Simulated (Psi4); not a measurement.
Frequency calculation of Be$_{2}$H$_{2}$Cl$_{2}$

The run: frequency calculation of Be$_{2}$H$_{2}$Cl$_{2}$. Method and program: B3LYP/cc-pVDZ, RKS (Psi4 1.11).

The geometry was optimised with B3LYP/cc-pVDZ.

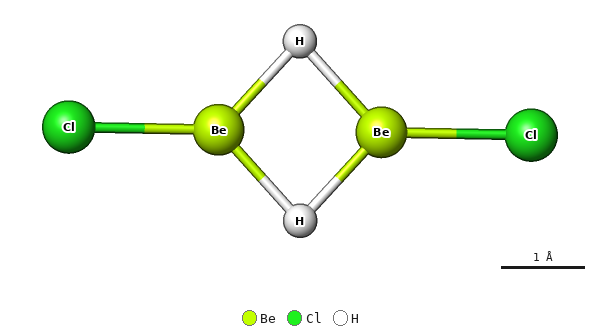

**Figure 1.** The structure as given in the input (ball-and-stick view, seen on its broad side). Sticks mark near contacts.

### The input (be2cl2h2_ase.py)
```python
import numpy as np
from ase.calculators.psi4 import Psi4
from ase import Atoms
from ase.vibrations import Vibrations

atoms = Atoms(['Be', 'Cl', 'H', 'Be', 'Cl', 'H'], positions=[
    [0.140945, 0.382493, -0.905262],
    [0.403889, 1.084094, -2.572420],
    [-0.961677, 0.515240, 0.068235],
    [-0.140629, -0.382265, 0.906110],
    [-0.405528, -1.086170, 2.571952],
    [0.962587, -0.514267, -0.066998],
])
calc = Psi4(atoms=atoms, method='b3lyp', basis='cc-pVDZ', memory='1600MB', num_threads=1, charge=0, multiplicity=1, label='be2cl2h2')
atoms.calc = calc

vib = Vibrations(atoms, delta=0.01)
vib.run()
vib.summary()
```

Hardware: 1 thread of Intel Xeon (Sapphire Rapids), 16 GiB of memory available, shared host.

Command:
```bash
python be2cl2h2_ase.py
```

### Output
```
gradient() will perform analytic gradient computation.

   => Loading Basis Set <=

    Name: CC-PVDZ
    Role: ORBITAL
    Keyword: BASIS

         ---------------------------------------------------------
                                   SCF
                              RKS Reference
                        1 Threads,   1525 MiB Core
         ---------------------------------------------------------

  ==> Geometry <==

    Molecular point group: c1
    Full point group: C1

    Geometry (in Angstrom), charge = 0, multiplicity = 1:

       Center              X                  Y                   Z               Mass
    ------------   -----------------  -----------------  -----------------  -----------------
         BE           0.141540135974     0.383266079663    -0.905290916470     9.012183065000
         CL           0.404484135974     1.084867079663    -2.572448916470    34.968852682000
         H           -0.961081864026     0.516013079663     0.068206083530     1.007825032230
         BE          -0.140033864026    -0.381491920337     0.906081083530     9.012183065000
         CL          -0.404932864026    -1.085396920337     2.571923083530    34.968852682000
         H            0.963182135974    -0.513493920337    -0.057026916470     1.007825032230

  Running in c1 symmetry.

  Rotational constants: A =      7.00074  B =      0.02935  C =      0.02923 [cm^-1]
  Rotational constants: A = 209876.89941  B =    879.98714  C =    876.31308 [MHz]
  Nuclear repulsion =  107.484021027902529

  Charge       = 0
  Multiplicity = 1
  Electrons    = 44
  Nalpha       = 22
  Nbeta        = 22

  ==> Algorithm <==

  SCF Algorithm Type is DF.
  DIIS enabled.
  MOM disabled.
  Fractional occupation disabled.
  Guess Type is SAD.
  Energy threshold   = 1.00e-08
  Density threshold  = 1.00e-08
  Integral threshold = 1.00e-12

  ==> Primary Basis <==

  Basis Set: CC-PVDZ
    Blend: CC-PVDZ
    Number of shells: 34
    Number of basis functions: 74
    Number of Cartesian functions: 78
    Spherical Harmonics?: true
    Max angular momentum: 2

  ==> DFT Potential <==

   => LibXC <=

    Version 7.1.2

   => Composite Functional: B3LYP <=

    B3LYP Hyb-GGA Exchange-Correlation Functional

    Deriv               =              1
    GGA                 =           TRUE
    Meta                =          FALSE

    Exchange Hybrid     =           TRUE
    MP2 Hybrid          =          FALSE

   => Exchange Functionals <=

    0.0800   Slater exchange
    0.7200         Becke 88

   => Exact (HF) Exchange <=

    0.2000               HF

   => Correlation Functionals <=

    0.1900   Vosko, Wilk & Nusair (VWN5_RPA)
    0.8100   Lee, Yang & Parr

   => LibXC Density Thresholds  <==

    XC_HYB_GGA_XC_B3LYP:  1.00E-15

   => Molecular Quadrature <=

    Radial Scheme          =       TREUTLER
    Pruning Scheme         =           NONE
    Nuclear Scheme         =       TREUTLER

    Blocking Scheme        =         OCTREE
    BS radius alpha        =              1
    Pruning alpha          =              1
    Radial Points          =             75
    Spherical Points       =            302
    Total Points           =         128332
    Total Blocks           =           1053
    Max Points             =            256
    Max Functions          =             74
    Weights Tolerance      =       1.00E-15

   => Loading Basis Set <=

    Name: (CC-PVDZ AUX)
    Role: JKFIT
    Keyword: DF_BASIS_SCF

  ==> Integral Setup <==

  DFHelper Memory: AOs need 0.016 GiB; user supplied 0.877 GiB.
  SCF_SUBTYPE=INCORE selected. In-core MEM_DF algorithm will be used.
  Using in-core AOs.

  ==> MemDFJK: Density-Fitted J/K Matrices <==

    J tasked:                   Yes
    K tasked:                   Yes
    wK tasked:                   No
    Memory [MiB]:               898
    Algorithm:                 Core
    Schwarz Cutoff:           1E-12
    Mask sparsity (%):       6.1359
    Fitting Condition:        1E-10

   => Auxiliary Basis Set <=

  Basis Set: (CC-PVDZ AUX)
    Blend: CC-PVDZ-JKFIT + DEF2-UNIVERSAL-JKFIT
    Number of shells: 124
    Number of basis functions: 372
    Number of Cartesian functions: 430
    Spherical Harmonics?: true
    Max angular momentum: 3

  Cached 100.0% of DFT collocation blocks in 0.240 [GiB].

  Minimum eigenvalue in the overlap matrix is 1.6575865507E-03.
  Reciprocal condition number of the overlap matrix is 2.8681915820E-04.
    Using symmetric orthogonalization.

  ==> Pre-Iterations <==

  SCF Guess: Superposition of Atomic Densities via on-the-fly atomic UHF (no occupation information).

   -------------------------
    Irrep   Nso     Nmo
   -------------------------
     A         74      74
   -------------------------
    Total      74      74
   -------------------------

  ==> Iterations <==

                           Total Energy        Delta E     RMS |[F,P]|

   @DF-RKS iter SAD:  -950.81443294589269   -9.50814e+02   0.00000e+00
   @DF-RKS iter   1:  -951.22724032481335   -4.12807e-01   4.65426e-03 ADIIS/DIIS
   @DF-RKS iter   2:  -951.26760648731567   -4.03662e-02   3.45832e-03 ADIIS/DIIS
   @DF-RKS iter   3:  -951.30334274190875   -3.57363e-02   4.19427e-04 ADIIS/DIIS
   @DF-RKS iter   4:  -951.30397048224347   -6.27740e-04   1.56346e-04 ADIIS/DIIS
   @DF-RKS iter   5:  -951.30405942339883   -8.89412e-05   8.72651e-06 DIIS
   @DF-RKS iter   6:  -951.30405970478125   -2.81382e-07   8.63814e-07 DIIS
   @DF-RKS iter   7:  -951.30405970814320   -3.36195e-09   1.11982e-07 DIIS
   @DF-RKS iter   8:  -951.30405970818538   -4.21778e-11   5.91103e-08 DIIS
   @DF-RKS iter   9:  -951.30405970819788   -1.25056e-11   8.78915e-09 DIIS
  Energy and wave function converged.

  ==> Post-Iterations <==

   Electrons on quadrature grid:
      Ntotal   =   44.0000026963 ; deviation = 2.696e-06

    Orbital Energies [Eh]
    ---------------------

    Doubly Occupied:

       1A   -101.531621     2A   -101.530985     3A     -9.451219
       4A     -9.450591     5A     -7.209475     6A     -7.208844
       7A     -7.206598     8A     -7.205978     9A     -7.205470
      10A     -7.204837    11A     -4.093901    12A     -4.092420
      13A     -0.812890    14A     -0.812275    15A     -0.500697
      16A     -0.398172    17A     -0.390781    18A     -0.385531
      19A     -0.336950    20A     -0.334366    21A     -0.333195
      22A     -0.311028

    Virtual:

      23A     -0.093864    24A      0.007228    25A      0.022950
      26A      0.035424    27A      0.044539    28A      0.084323
      29A      0.101133    30A      0.134231    31A      0.155446
      32A      0.158308    33A      0.199683    34A      0.207985
      35A      0.252034    36A      0.256282    37A      0.293646
      38A      0.347294    39A      0.389044    40A      0.392040
      41A      0.396813    42A      0.462503    43A      0.493505
      44A      0.504074    45A      0.526853    46A      0.545262
      47A      0.548226    48A      0.587732    49A      0.627332
      50A      0.649667    51A      0.685836    52A      0.699177
      53A      0.705259    54A      0.748535    55A      0.776754
      56A      0.780213    57A      0.798644    58A      0.799982
      59A      0.888344    60A      0.919785    61A      0.946921
      62A      1.109002    63A      1.174695    64A      1.202963
      65A      1.225116    66A      1.239722    67A      1.335533
      68A      1.454387    69A      1.495271    70A      1.527348
      71A      1.817920    72A      1.907019    73A      1.957332
      74A      1.980983

    Final Occupation by Irrep:
              A
    DOCC [    22 ]
    NA   [    22 ]
    NB   [    22 ]

  @DF-RKS Final Energy:  -951.30405970819788

   => Energetics <=

    Nuclear Repulsion Energy =            107.4840210279025285
    One-Electron Energy =               -1525.3692956664085614
    Two-Electron Energy =                 517.4313200159247117
    DFT Exchange-Correlation Energy =     -50.8501050856166046
    Empirical Dispersion Energy =           0.0000000000000000
    VV10 Nonlocal Energy =                  0.0000000000000000
    Total Energy =                       -951.3040597081978831

Computation Completed

Properties will be evaluated at   0.000000,   0.000000,   0.000000 [a0]

Properties computed using the SCF density matrix

 Multipole Moments:

 ------------------------------------------------------------------------------------
     Multipole            Electronic (a.u.)      Nuclear  (a.u.)        Total (a.u.)
 ------------------------------------------------------------------------------------

 L = 1.  Multiply by 2.5417464519 to convert [e a0] to [Debye]
 Dipole X            :          0.0013300            0.0009392            0.0022692
 Dipole Y            :          0.0032601            0.0011499            0.0044100
 Dipole Z            :         -0.0200841            0.0102058           -0.0098783
 Magnitude           :                                                    0.0110534

 ------------------------------------------------------------------------------------

	total time  =          5 seconds =       0.08 minutes

         ------------------------------------------------------------
                                   SCF GRAD
         ------------------------------------------------------------

  ==> Geometry <==

    Molecular point group: c1
    Full point group: C1

    Geometry (in Angstrom), charge = 0, multiplicity = 1:

       Center              X                  Y                   Z               Mass
    ------------   -----------------  -----------------  -----------------  -----------------
         BE           0.141540135974     0.383266079663    -0.905290916470     9.012183065000
         CL           0.404484135974     1.084867079663    -2.572448916470    34.968852682000
         H           -0.961081864026     0.516013079663     0.068206083530     1.007825032230
         BE          -0.140033864026    -0.381491920337     0.906081083530     9.012183065000
         CL          -0.404932864026    -1.085396920337     2.571923083530    34.968852682000
         H            0.963182135974    -0.513493920337    -0.057026916470     1.007825032230

  Nuclear repulsion =  107.484021027902529

  ==> Basis Set <==

  Basis Set: CC-PVDZ
    Blend: CC-PVDZ
    Number of shells: 34
    Number of basis functions: 74
    Number of Cartesian functions: 78
    Spherical Harmonics?: true
    Max angular momentum: 2

  ==> DFJKGrad: Density-Fitted SCF Gradients <==

    Gradient:                    1
    J tasked:                  Yes
    K tasked:                  Yes
    wK tasked:                  No
    Integrals threads:           1
    Memory [MiB]:             1144
    Schwarz Cutoff:          1E-12
    Fitting Condition:       1E-10

   => Auxiliary Basis Set <=

  Basis Set: (CC-PVDZ AUX)
    Blend: CC-PVDZ-JKFIT + DEF2-UNIVERSAL-JKFIT
    Number of shells: 124
    Number of basis functions: 372
    Number of Cartesian functions: 430
    Spherical Harmonics?: true
    Max angular momentum: 3

  ==> DFT Potential <==

   => LibXC <=

    Version 7.1.2

   => Composite Functional: B3LYP <=

    B3LYP Hyb-GGA Exchange-Correlation Functional

    Deriv               =              1
    GGA                 =           TRUE
    Meta                =          FALSE

    Exchange Hybrid     =           TRUE
    MP2 Hybrid          =          FALSE

   => Exchange Functionals <=

    0.0800   Slater exchange
    0.7200         Becke 88

   => Exact (HF) Exchange <=

    0.2000               HF

   => Correlation Functionals <=

    0.1900   Vosko, Wilk & Nusair (VWN5_RPA)
    0.8100   Lee, Yang & Parr

   => LibXC Density Thresholds  <==

    XC_HYB_GGA_XC_B3LYP:  1.00E-15

   => Molecular Quadrature <=

    Radial Scheme          =       TREUTLER
    Pruning Scheme         =           NONE
    Nuclear Scheme         =       TREUTLER

    Blocking Scheme        =         OCTREE
    BS radius alpha        =              1
    Pruning alpha          =              1
    Radial Points          =             75
    Spherical Points       =            302
    Total Points           =         128332
    Total Blocks           =           1053
    Max Points             =            256
    Max Functions          =             74
    Weights Tolerance      =       1.00E-15

  -Total Gradient:
     Atom            X                  Y                   Z
    ------   -----------------  -----------------  -----------------
       1       -0.000346934537     0.000209869421    -0.000411181707
       2       -0.000038146918     0.000040810304     0.000019916715
       3       -0.000124833774     0.000117946169     0.000191349773
       4        0.000487179997    -0.000046089325    -0.000697957346
       5        0.000073381277     0.000077970238    -0.000222800857
       6       -0.000050008075    -0.000399749692     0.001121170719

	total time  =          2 seconds =       0.03 minutes
```

### Standard output
```
---------------------
  #    meV     cm^-1
---------------------
  0    0.6i      5.2i
  1    0.5i      3.7i
  2    0.2i      1.4i
  3    0.1i      1.0i
  4    0.0i      0.1i
  5    6.1      49.2
  6   11.0      89.1
  7   19.3     155.9
  8   33.2     267.9
  9   35.4     285.9
 10   38.2     307.9
 11   97.7     788.3
 12  112.6     908.0
 13  136.0    1096.8
 14  171.3    1381.7
 15  185.1    1492.8
 16  196.4    1583.7
 17  217.6    1755.4
---------------------
Zero-point energy: 0.630 eV
```

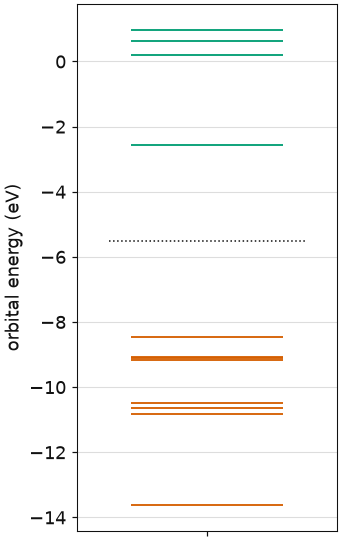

**Figure 2.** Orbital energies near the frontier; the dotted line parts filled from empty levels, and levels within 0.02 eV of each other stand side by side. Highest filled −8.46 eV, lowest empty −2.55 eV, 5.91 eV apart.

### Key numbers

```csv
quantity,value
outcome,converged
total energy,−951.304070 hartree
basis functions,74
HOMO,−8.46 eV
LUMO,−2.55 eV
dipole moment,0.00 D
wall time,3.6 min
peak memory,1.2 GiB
```
